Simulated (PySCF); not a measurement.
## Single-point calculation, with input and output: HBr (charge +2)

System: HBr, charge +2, multiplicity 3.
Method: UHF-CCSD(T), frozen core/def2-QZVPP (PySCF 2.14.0).

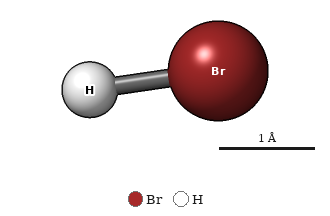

*The structure (ball-and-stick view, seen at an oblique angle).*

Bond lengths as drawn: Br–H 1.37 Å.

**Input file**
```python
import json, numpy as np
from pyscf import gto, scf, dft, mp, cc, lib
mol = gto.M(atom="""
Br     0.000000     0.000000     0.000000
H      0.000000     0.000000     1.372800
""", basis='def2-QZVPP', charge=2, spin=2, verbose=3, max_memory=4000)
def mean_field(mol):
    mf = scf.UHF(mol)
    mf.conv_tol = 1e-10; mf.chkfile = None; mf.max_cycle = 100
    return mf
last = {}
def solved(mol):
    mf = mean_field(mol); mf.kernel(last.get('dm'))
    if not mf.converged: mf = mf.newton().run(mf.mo_coeff, mf.mo_occ).undo_soscf()
    for _ in range(2 if mol.verbose or not last else 0):   # follow an internal instability downhill
        mo, _, stable, _ = mf.stability(return_status=True)
        if stable: break
        mf.kernel(mf.make_rdm1(mo, mf.mo_occ))
        if not mf.converged: mf = mf.newton().run(mf.mo_coeff, mf.mo_occ).undo_soscf()
    assert mf.converged
    last['dm'] = mf.make_rdm1()
    return mf
out = {}
def energy(mol, gradient=False):
    mf = out['mf'] = solved(mol)
    c = cc.CCSD(mf, frozen=9).run(conv_tol=1e-8); t = c.ccsd_t()
    out.update(mp2=c.emp2, ccsd=c.e_corr, triples=t, t1=float(np.sqrt(sum((a ** 2).sum() for a in ([c.t1] if c.t1.__class__ is np.ndarray else c.t1)) / (mol.nelectron - 18)) * 2 ** -.5))
    e = c.e_tot + t
    out.update(e=e, ref=mf.e_tot)
    if not gradient: return e
    from pyscf.cc import uccsd_t_lambda as L; from pyscf.grad import uccsd_t as G
    l1, l2 = L.kernel(c, c.ao2mo(), c.t1, c.t2)[1:]
    return e, G.Gradients(c).kernel(c.t1, c.t2, l1, l2)
print('Total energy: %.8f Eh' % energy(mol))
mf = out.pop('mf')
print('MP2 %.8f  CCSD %.8f  (T) %.8f Eh;  T1 diagnostic %.4f' % (out['mp2'], out['ccsd'], out['triples'], out['t1']))
out['s2'] = mf.spin_square()[0]
out['x'] = mol.atom_coords(unit='angstrom').tolist()
json.dump(out, open('result.json', 'w'))
```

Launched with:
```bash
OMP_NUM_THREADS=2 python input.py
```

**What the program printed**
```
WARN: HOMO -0.395065907914985 >= LUMO -0.39506590791522
converged SCF energy = -2571.92717971658  <S^2> = 2.0148067  2S+1 = 3.0098549
<class 'pyscf.scf.uhf.UHF'> wavefunction is stable in the internal stability analysis
E(UCCSD) = -2572.440769727618  E_corr = -0.5135900110404475
UCCSD(T) correction = -0.00856522367478677
Total energy: -2572.44933495 Eh
MP2 -0.52094580  CCSD -0.51359001  (T) -0.00856522 Eh;  T1 diagnostic 0.0082
```

**Key numbers**

```json
{"quantity": "outcome", "value": "converged"}
{"quantity": "total energy", "value": "−69999.9125 eV"}
{"quantity": "mean-field energy", "value": "−69985.7039 eV"}
{"quantity": "CCSD correlation", "value": "−13.9755 eV"}
{"quantity": "(T) correction", "value": "−0.2331 eV"}
{"quantity": "T1 diagnostic", "value": "0.008"}
{"quantity": "⟨S²⟩", "value": "2.015"}
{"quantity": "SCF solution under orbital rotations", "value": "stable"}
{"quantity": "hardware", "value": "2 threads of Intel Xeon @ 2.50GHz (Skylake/Cascade Lake), 189 GiB of memory available, shared host"}
{"quantity": "wall time", "value": "6 min (CPU time 10 min)"}
{"quantity": "peak memory", "value": "6.5 GiB"}
```
